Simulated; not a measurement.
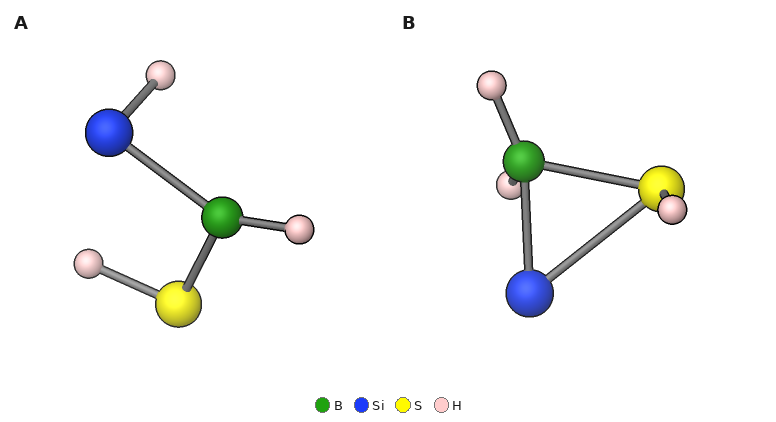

2 stationary structures of one formula. Geometries: PBE0-D4/def2-TZVP. Electronic energies: RHF-CCSD(T) (frozen core)/def2-TZVPP, without zero-point energy. No frequency run is at hand to confirm each as a minimum.

Rank them by energy, lowest first.

B is lowest (C1); A lies 0.378 eV above it (C1).

Give E(B) − E(A) in eV at these levels too: B3LYP-D4/def2-TZVPP; PBE-D4/def2-TZVPP; PBE0-D4/def2-TZVPP; PBE0-D4/def2-TZVP; r2SCAN-D4/def2-TZVPP; ωB97M-V/def2-TZVPP; RHF-CCSD(T) (frozen core)/def2-TZVPP.

```csv
level,E(B) − E(A) (eV)
B3LYP-D4/def2-TZVPP,−0.307
PBE-D4/def2-TZVPP,−0.465
PBE0-D4/def2-TZVPP,−0.468
PBE0-D4/def2-TZVP,−0.465
r2SCAN-D4/def2-TZVPP,−0.428
ωB97M-V/def2-TZVPP,−0.426
RHF-CCSD(T) (frozen core)/def2-TZVPP,−0.378
```

Cost: 14 timed runs behind this (inputs of 6 atoms) took 1.3 to 26 s of wall time each (median 3 s), on 2 threads of Arm Neoverse V2. The hosts were shared with other jobs. The program was a development build.
